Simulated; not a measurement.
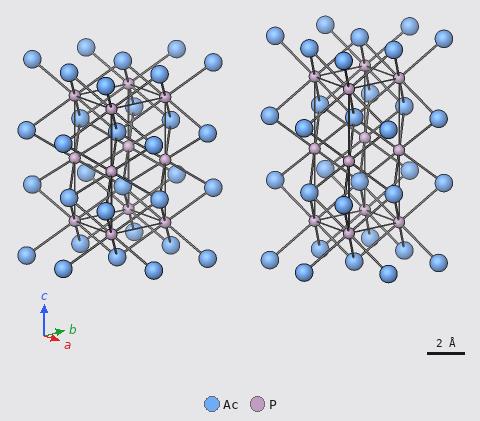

Two geometries of crystalline AcP (built on the antiNiAs type) (coarse preliminary run), drawn at one scale. One is the start of a relaxation, the other its converged end. Style: ball-and-stick. Shown: the cell of the calculation, slightly off an axis.

Method: DFT PBE, scalar-relativistic, plane waves, PAW. (plane-wave cutoff 600 eV; k-point mesh 4 × 4 × 4; occupations gaussian; smearing width 0.05 eV; no spin polarisation; cell relaxed at fixed volume; force threshold 0.04 eV/Å; at most 40 steps)

**Which one is relaxed?**

The right one is the relaxed one. The atoms keep their places relative to the cell (all moves are under 0.005 Å). The drawn cell changes at constant volume: a = b 4.959 → 4.622 Å (−6.8 %), c 6.912 → 7.958 Å (+15.1 %). Near-neighbour distances that change, for instance: Ac–P 3.344 → 3.328 Å. Among the angles between lasting bonds that change: P–Ac–P 62.2° → 73.4°, Ac–P–Ac 95.7° → 87.9°, P–Ac–P 95.7° → 87.9°. The space group stays P6_3/mmc (No. 194). Over 3 accepted moves (4 points after the start) the energy falls by 173 meV per atom. All forces vanish by symmetry, so only the cell relaxes. The pressure goes from −8.58 to −8.08 GPa. The SCF was repeated once at an unchanged geometry on a basis and grid sized afresh for the cell, which shifted the energy by 0.1 meV per atom at most.

Cost: the PBE fixed-volume relaxation behind this (4 atoms in its input) needed 23 s (wall time) on 2 threads of Arm Neoverse V1, with a peak memory of 0.73 GiB. The command was `dft run input.yaml --threads 2 --pin off --max-ram 3072MiB --backend cpu --events-out ev --progress --plain --runs-dir out`. The host was shared, and the program was a development build.
